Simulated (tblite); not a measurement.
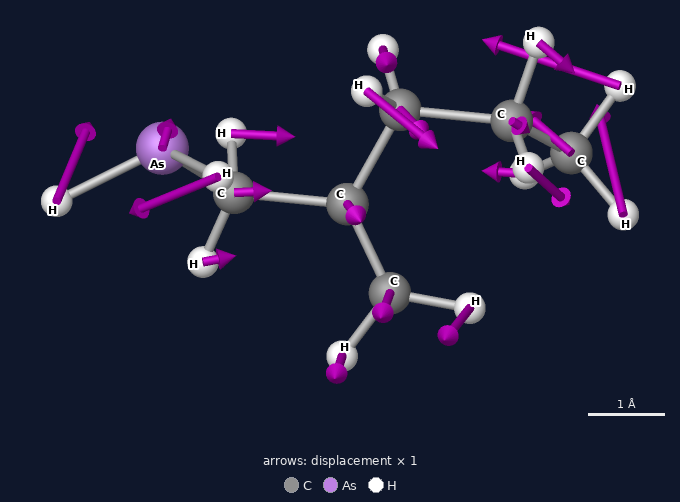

A relaxation of C6H13As. The starting structure is drawn; purple arrows show the displacements, at their true length. The two geometries are superimposed by the best rigid fit.

The picture is a ball-and-stick view, seen from a free direction.

Theory: GFN2-xTB geometry optimisation, gas phase in tblite 0.8.0. 

> Which element moves most?

Hydrogen: up to 1.97 Å, against 1.06 Å for carbon.

> What did the optimiser do to the structure, and how much energy did it gain?

The atom that moves furthest after the best rigid fit is an H atom (1.97 Å). Largest moves by element: H 1.97 Å, C 1.06 Å, As 0.61 Å. Some distances before and after: As–H 1.561 → 1.504 Å, C–H 1.135 → 1.089 Å, As–C 1.962 → 2.002 Å, C–C 1.528 → 1.491 Å. Among the angles between lasting bonds that change: H–As–H 109.7° → 89.5°, C–As–H 113.3° → 94.5°, C–As–H 106.1° → 93.4°. Among other motions, groups turn about C–C by about 65°, C–C by about 55°. The energy falls by 1.266 eV in 209 geometry steps. Cost: 2.4 s on 1 thread of Arm Neoverse N1, on a shared host.
